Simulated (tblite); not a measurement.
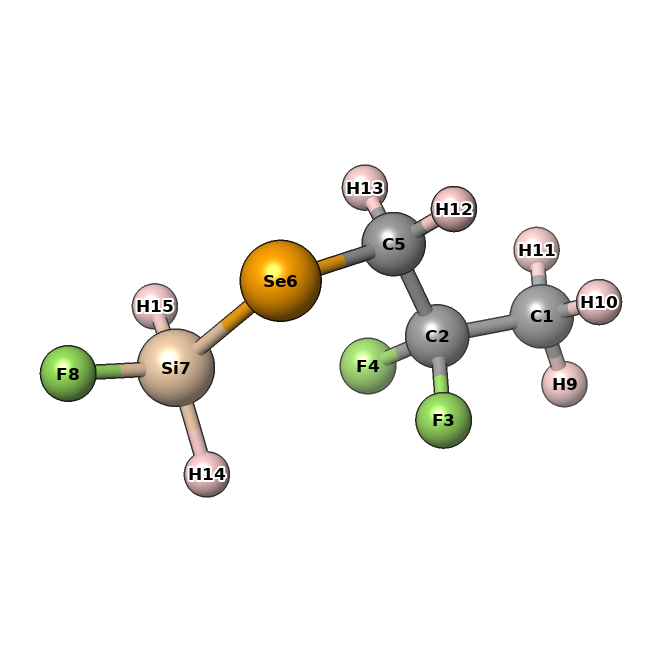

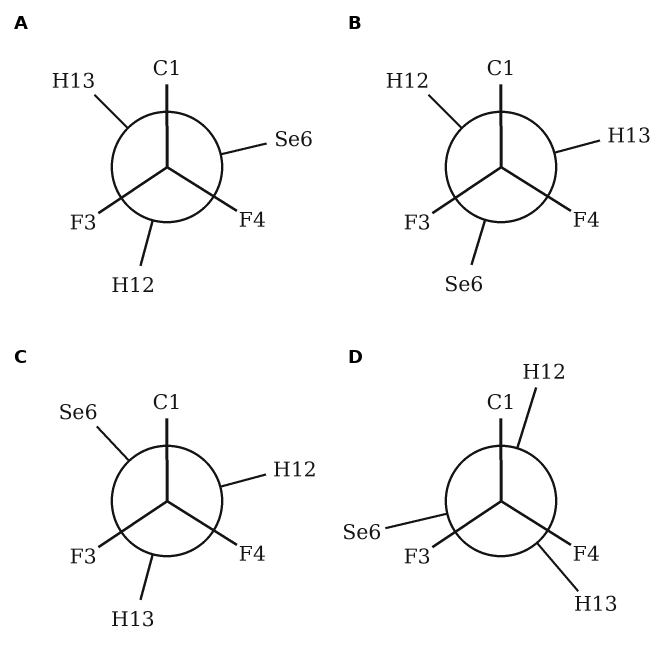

Atoms fade into the background with distance from the viewer. Bonds that would overlap in a projection are set slightly apart. The geometry was computed by an optimisation with GFN2-xTB. A GFN2-xTB frequency run at this geometry shows a minimum.

Which Newman projection shows the view along C2–C5, with C2 in front?

Answer. B. The torsion angle F3–C2–C5–Se6 is −39°, synclinal (gauche).

Run time: the GFN2-xTB harmonic vibrations run behind this (15 atoms in its input) took 0.53 s of wall time on one thread of Arm Neoverse V1, with a peak memory of 0.18 GiB. The host was shared with other jobs.
